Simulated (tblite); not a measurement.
**Geometry relaxation of C$_{3}$H$_{13}$NSSi$_{2}$ (part 2 of 2)**

C$_{3}$H$_{13}$NSSi$_{2}$; GFN2-xTB geometry optimisation, gas phase (tblite 0.8.0). It belongs to a series of runs on one base structure; here: H on N replaced by C2H5.

Geometry of the input (Å):
```
C  -3.3803  0.7000  0.1457
C  -2.2095  -0.0093  -0.4952
N  -0.9484  0.4782  0.0889
Si 0.5984  -0.0877  -0.3090
Si 1.1663  -2.1165  0.6831
S  1.8738  1.5173  0.2922
C  3.4644  1.1172  -0.4737
H  -3.4102  0.5474  1.2340
H  -3.3421  1.7780  -0.0394
H  -4.3304  0.3235  -0.2696
H  -2.3117  -1.0926  -0.3093
H  -2.2274  0.1479  -1.5678
H  -0.9367  1.4999  0.0289
H  0.6667  -0.1750  -1.7815
H  2.5511  -2.4878  0.2870
H  1.1090  -2.0521  2.1750
H  0.2556  -3.1967  0.2210
H  4.1812  1.9011  -0.2442
H  3.8569  0.1756  -0.0717
H  3.3681  1.0423  -1.5503
```

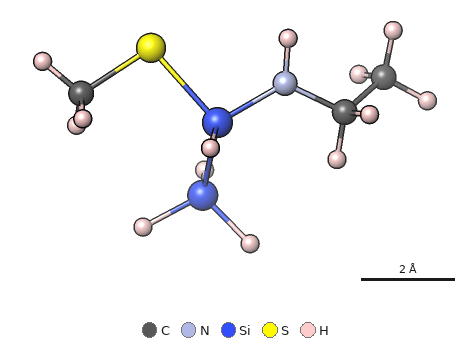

Fig. 1: The geometry at step 108 of the log (ball-and-stick view, seen at a tilt).

## Trajectory as extended XYZ, continued
```
20
Properties=species:S:1:pos:R:3:forces:R:3 step=46 energy=-617.99871
C    -3.3407    0.5363    0.2383    0.0070  -0.0110  -0.0070
C    -2.1208   -0.0153   -0.4877   -0.0100  -0.0010   0.0320
N    -0.9196    0.6817   -0.0913   -0.0520  -0.0030   0.0100
Si    0.6358    0.0786   -0.4646   -0.0090   0.0490   0.0580
Si    1.0172   -1.9364    0.6151    0.0050  -0.0540  -0.0120
S     1.9338    1.6471    0.2644   -0.0030  -0.0060  -0.0390
C     3.4775    0.9871   -0.4207    0.0090  -0.0140  -0.0110
H    -3.2103    0.4469    1.3148    0.0150   0.0030  -0.0370
H    -3.4810    1.5882   -0.0077   -0.0100  -0.0440   0.0050
H    -4.2327   -0.0135   -0.0538    0.0210   0.0260   0.0070
H    -1.9847   -1.0724   -0.2385    0.0160   0.0360  -0.0320
H    -2.2753    0.0471   -1.5772   -0.0170   0.0220   0.0780
H    -1.0594    1.6806   -0.0297    0.0070  -0.0320  -0.0200
H     0.8947    0.0705   -1.9222    0.0590  -0.0330  -0.0230
H     2.3545   -2.4839    0.3397   -0.0250   0.0420  -0.0060
H     0.8969   -1.8814    2.0743    0.0010   0.0290   0.0020
H     0.0656   -2.9501    0.1511   -0.0190  -0.0190  -0.0210
H     4.2681    1.6985   -0.2083   -0.0260   0.0280   0.0310
H     3.7065    0.0318    0.0423   -0.0030  -0.0060   0.0100
H     3.3688    0.8694   -1.4941    0.0320  -0.0130  -0.0230
20
Properties=species:S:1:pos:R:3:forces:R:3 step=62 energy=-618.00765
C    -3.3338    0.4903    0.2791    0.0410  -0.0060  -0.0050
C    -2.1142   -0.0066   -0.4844    0.0270  -0.0060  -0.0140
N    -0.9210    0.7221   -0.1231    0.0060  -0.0110  -0.0040
Si    0.6358    0.1107   -0.4850   -0.0160   0.0260  -0.0240
Si    0.9619   -1.9092    0.5977    0.0380  -0.0040  -0.0180
S     1.9518    1.6800    0.2017   -0.0320   0.0240   0.0130
C     3.5059    0.9688   -0.4028   -0.0090  -0.0010  -0.0120
H    -3.1655    0.4243    1.3501    0.0460  -0.0040   0.0230
H    -3.5383    1.5269    0.0237   -0.0200   0.0360   0.0010
H    -4.2033   -0.1095    0.0264   -0.0190  -0.0030  -0.0210
H    -1.9308   -1.0594   -0.2545   -0.0100   0.0040  -0.0160
H    -2.3039    0.0650   -1.5662   -0.0300  -0.0010   0.0250
H    -1.0685    1.7214   -0.1210   -0.0030  -0.0060  -0.0050
H     0.9386    0.0625   -1.9366   -0.0130  -0.0140   0.0020
H     2.3034   -2.4456    0.3236   -0.0290  -0.0060   0.0200
H     0.8305   -1.8351    2.0545   -0.0030  -0.0170   0.0020
H     0.0097   -2.9164    0.1156    0.0160   0.0070   0.0120
H     4.2988    1.6697   -0.1672   -0.0020   0.0240   0.0330
H     3.6895    0.0198    0.0900    0.0140  -0.0260   0.0210
H     3.4483    0.8310   -1.4775   -0.0010  -0.0160  -0.0330
20
Properties=species:S:1:pos:R:3:forces:R:3 step=78 energy=-618.01726
C    -3.2767    0.4597    0.3586   -0.0040   0.0000   0.0020
C    -2.1302    0.0108   -0.5360   -0.0020  -0.0210  -0.0010
N    -0.9225    0.7411   -0.2441   -0.0050  -0.0230  -0.0170
Si    0.6334    0.1098   -0.5607   -0.0090  -0.0040  -0.0330
Si    0.9450   -1.8810    0.5831   -0.0090  -0.0040  -0.0070
S     1.9082    1.7366    0.0562    0.0490  -0.0070   0.0180
C     3.5029    0.9690   -0.3472   -0.0120   0.0040   0.0200
H    -2.9834    0.3878    1.4023    0.0050  -0.0160   0.0130
H    -3.5433    1.4919    0.1450   -0.0080   0.0240  -0.0020
H    -4.1472   -0.1682    0.1916   -0.0320   0.0090   0.0060
H    -1.9222   -1.0474   -0.3655    0.0210  -0.0210  -0.0170
H    -2.4181    0.1237   -1.5920   -0.0020   0.0100   0.0230
H    -1.0703    1.7395   -0.2553    0.0260   0.0190  -0.0020
H     0.9445   -0.0185   -2.0048    0.0010  -0.0040  -0.0130
H     2.2836   -2.4497    0.3672   -0.0300   0.0250   0.0080
H     0.7506   -1.8160    2.0337    0.0130   0.0220  -0.0030
H    -0.0102   -2.8705    0.0725    0.0160  -0.0240   0.0020
H     4.2768    1.6727   -0.0578   -0.0070  -0.0080  -0.0160
H     3.6159    0.0443    0.2123    0.0000   0.0150  -0.0090
H     3.5582    0.7749   -1.4149   -0.0100   0.0050   0.0300
20
Properties=species:S:1:pos:R:3:forces:R:3 step=93 energy=-618.02393
C    -3.2168    0.4338    0.4326    0.0080   0.0030  -0.0180
C    -2.1589    0.0201   -0.5832    0.0140   0.0030  -0.0020
N    -0.9299    0.7408   -0.3733    0.0210  -0.0010  -0.0110
Si    0.6237    0.0946   -0.6603    0.0040  -0.0250   0.0020
Si    0.9183   -1.8561    0.5536   -0.0170   0.0180   0.0120
S     1.8743    1.7316   -0.0130   -0.0030   0.0160   0.0130
C     3.4917    0.9581   -0.2819   -0.0030   0.0060   0.0080
H    -2.8281    0.3209    1.4422   -0.0100  -0.0050  -0.0320
H    -3.4901    1.4760    0.2784   -0.0180  -0.0200   0.0380
H    -4.1050   -0.1834    0.3236   -0.0020   0.0280   0.0040
H    -1.9342   -1.0434   -0.4810   -0.0070  -0.0200  -0.0040
H    -2.5429    0.1820   -1.6012    0.0010  -0.0040   0.0140
H    -1.0599    1.7414   -0.3774   -0.0150   0.0150  -0.0040
H     0.9634   -0.0571   -2.0961   -0.0030   0.0110   0.0110
H     2.2721   -2.4055    0.4116    0.0120   0.0010  -0.0050
H     0.6853   -1.7100    1.9934   -0.0030  -0.0070  -0.0080
H     0.0025   -2.8931    0.0660    0.0060   0.0010   0.0070
H     4.2435    1.6808    0.0175    0.0070   0.0050  -0.0150
H     3.5787    0.0628    0.3265   -0.0090  -0.0090  -0.0010
H     3.6071    0.7165   -1.3337    0.0160  -0.0150  -0.0090
20
Properties=species:S:1:pos:R:3:forces:R:3 step=108 energy=-618.02563
C    -3.1919    0.4168    0.4532   -0.0050  -0.0100   0.0120
C    -2.1684    0.0245   -0.6056    0.0070  -0.0010   0.0110
N    -0.9384    0.7513   -0.4262    0.0140   0.0210  -0.0040
Si    0.6197    0.1032   -0.6793    0.0030  -0.0040   0.0060
Si    0.9064   -1.8370    0.5538   -0.0030   0.0080  -0.0070
S     1.8732    1.7416   -0.0335   -0.0010  -0.0160   0.0060
C     3.4870    0.9458   -0.2645   -0.0040   0.0090  -0.0070
H    -2.7730    0.2574    1.4433   -0.0070   0.0010   0.0120
H    -3.4563    1.4679    0.3548    0.0050  -0.0180  -0.0050
H    -4.0933   -0.1817    0.3516   -0.0050   0.0080  -0.0120
H    -1.9373   -1.0398   -0.5241    0.0050  -0.0040  -0.0040
H    -2.5866    0.1951   -1.6076   -0.0010   0.0230  -0.0030
H    -1.0730    1.7518   -0.4286   -0.0010  -0.0180  -0.0050
H     0.9780   -0.0500   -2.1092   -0.0020  -0.0100  -0.0040
H     2.2665   -2.3756    0.4287    0.0120   0.0000   0.0000
H     0.6585   -1.6814    1.9897   -0.0080  -0.0050   0.0010
H     0.0089   -2.8898    0.0657   -0.0020   0.0130   0.0070
H     4.2419    1.6717    0.0194    0.0040  -0.0040  -0.0060
H     3.5604    0.0675    0.3705   -0.0080   0.0110  -0.0050
H     3.6127    0.6715   -1.3079   -0.0020  -0.0060   0.0100
20
Properties=species:S:1:pos:R:3:forces:R:3 step=124 energy=-618.02699
C    -3.1765    0.3940    0.4684   -0.0010  -0.0130   0.0000
C    -2.1689    0.0360   -0.6182    0.0070   0.0010   0.0010
N    -0.9386    0.7642   -0.4475    0.0030   0.0100  -0.0040
Si    0.6186    0.1093   -0.6850    0.0140   0.0140   0.0160
Si    0.9019   -1.8183    0.5648    0.0050  -0.0110  -0.0100
S     1.8731    1.7503   -0.0491   -0.0090  -0.0050  -0.0040
C     3.4802    0.9375   -0.2604   -0.0010   0.0000  -0.0110
H    -2.7592    0.1786    1.4485    0.0080   0.0010   0.0000
H    -3.4210    1.4531    0.4220    0.0020  -0.0060  -0.0040
H    -4.0896   -0.1806    0.3396   -0.0110  -0.0020   0.0010
H    -1.9297   -1.0287   -0.5719   -0.0140   0.0050  -0.0010
H    -2.6086    0.2346   -1.6057    0.0040   0.0070  -0.0050
H    -1.0715    1.7643   -0.4687   -0.0020  -0.0020   0.0120
H     0.9839   -0.0658   -2.1108   -0.0020   0.0010  -0.0060
H     2.2666   -2.3501    0.4509   -0.0080  -0.0010   0.0050
H     0.6363   -1.6708    1.9978   -0.0030   0.0080   0.0070
H     0.0089   -2.8688    0.0657   -0.0020  -0.0090   0.0040
H     4.2438    1.6655   -0.0077    0.0000   0.0040  -0.0020
H     3.5490    0.0820    0.4054    0.0030   0.0050  -0.0040
H     3.5960    0.6245   -1.2939    0.0080  -0.0070   0.0060
20
Properties=species:S:1:pos:R:3:forces:R:3 step=140 energy=-618.02892
C    -3.1562    0.3487    0.4790    0.0060   0.0050   0.0130
C    -2.1692    0.0687   -0.6489   -0.0010  -0.0100  -0.0100
N    -0.9334    0.7814   -0.4553   -0.0020  -0.0050  -0.0100
Si    0.6174    0.1105   -0.6908   -0.0020  -0.0050  -0.0140
Si    0.8838   -1.8057    0.5838    0.0080   0.0030   0.0050
S     1.8775    1.7613   -0.0978    0.0060   0.0130   0.0020
C     3.4822    0.9360   -0.2687    0.0190  -0.0120   0.0070
H    -2.7230    0.0552    1.4324   -0.0130   0.0050  -0.0190
H    -3.3905    1.4108    0.5183   -0.0010  -0.0180  -0.0010
H    -4.0777   -0.2064    0.3215    0.0160   0.0070   0.0090
H    -1.9322   -0.9966   -0.6812   -0.0070  -0.0100   0.0000
H    -2.6268    0.3348   -1.6119    0.0040   0.0130   0.0010
H    -1.0556    1.7827   -0.4383   -0.0020  -0.0050   0.0070
H     0.9720   -0.0888   -2.1171   -0.0070   0.0030   0.0090
H     2.2477   -2.3479    0.5119   -0.0140   0.0190   0.0040
H     0.5834   -1.6214    2.0062    0.0080  -0.0040   0.0120
H    -0.0003   -2.8689    0.0955   -0.0090   0.0070  -0.0090
H     4.2507    1.6776   -0.0753   -0.0180   0.0020  -0.0030
H     3.5543    0.1318    0.4577    0.0130  -0.0100  -0.0040
H     3.5908    0.5469   -1.2767   -0.0040   0.0020   0.0020
20
Properties=species:S:1:pos:R:3:forces:R:3 step=155 energy=-618.02991
C    -3.1378    0.3161    0.4861   -0.0010   0.0020   0.0030
C    -2.1737    0.0841   -0.6727   -0.0020   0.0050   0.0030
N    -0.9352    0.7910   -0.4757    0.0010  -0.0020  -0.0030
Si    0.6148    0.1158   -0.6988    0.0040  -0.0030   0.0000
Si    0.8678   -1.7850    0.6009   -0.0030   0.0090   0.0010
S     1.8873    1.7623   -0.1179   -0.0060   0.0030   0.0050
C     3.4893    0.9260   -0.2689   -0.0010  -0.0010   0.0000
H    -2.6868   -0.0175    1.4172    0.0010   0.0000  -0.0050
H    -3.3709    1.3751    0.5753    0.0010  -0.0040  -0.0040
H    -4.0626   -0.2315    0.3244    0.0050  -0.0020   0.0020
H    -1.9392   -0.9793   -0.7541    0.0030   0.0060  -0.0040
H    -2.6498    0.3927   -1.6136   -0.0010   0.0020   0.0010
H    -1.0555    1.7907   -0.4211   -0.0020   0.0010  -0.0040
H     0.9636   -0.0944   -2.1243    0.0010  -0.0010   0.0070
H     2.2327   -2.3239    0.5489   -0.0030  -0.0020   0.0020
H     0.5530   -1.5923    2.0199    0.0050  -0.0020  -0.0030
H    -0.0172   -2.8442    0.1052    0.0020  -0.0060   0.0030
H     4.2573    1.6762   -0.1115   -0.0020  -0.0040   0.0020
H     3.5690    0.1498    0.4869    0.0000   0.0000  -0.0030
H     3.5889    0.4989   -1.2621   -0.0020   0.0000  -0.0050
```

## Summary

- outcome: converged
- total energy: −618.0299 eV
- hardware: 1 CPU thread, shared host
- wall time: 2.6 s
- peak memory: 0.18 GiB

Hardware: one thread of Arm Neoverse N1. The machine was shared with other jobs.
